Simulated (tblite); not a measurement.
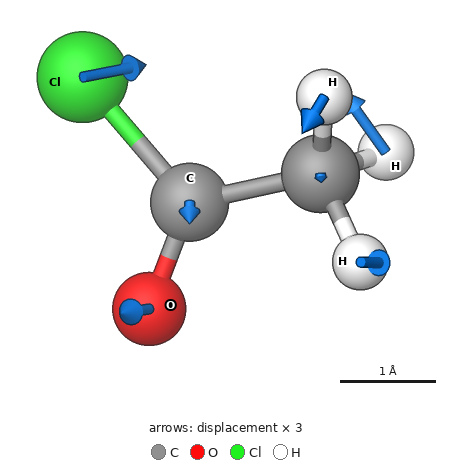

This is a relaxation of C2H3ClO. The starting structure is drawn; blue arrows show the displacements, magnified 3 times. The two geometries are superimposed by the best rigid fit.

Style: ball-and-stick. Shown at a tilt.

Theory: tblite, GFN2-xTB geometry optimisation, gas phase. 

Describe the change and its energy.

After 37 geometry steps the energy has fallen by 4.22 kcal/mol. The largest move after the best rigid fit is that of the Cl atom, 0.30 Å. By element the largest moves are Cl 0.30 Å, H 0.27 Å, O 0.23 Å, C 0.09 Å. Among the contacts that change: C–H 1.127 → 1.088 Å, C–O 1.216 → 1.183 Å, C–Cl 1.756 → 1.777 Å. Bond angles that change, for instance: C–C–Cl 119.5° → 111.5°, C–C–O 124.2° → 128.9°, H–C–H 105.6° → 110.1°. Groups turn about C–C by about 20°.

Run time: the GFN2-xTB geometry optimisation behind this (7 atoms in its input) took 0.12 s of wall time on one thread of Arm Neoverse V1, with a peak memory of 0.18 GiB. The host was shared with other jobs, which can slow a run.
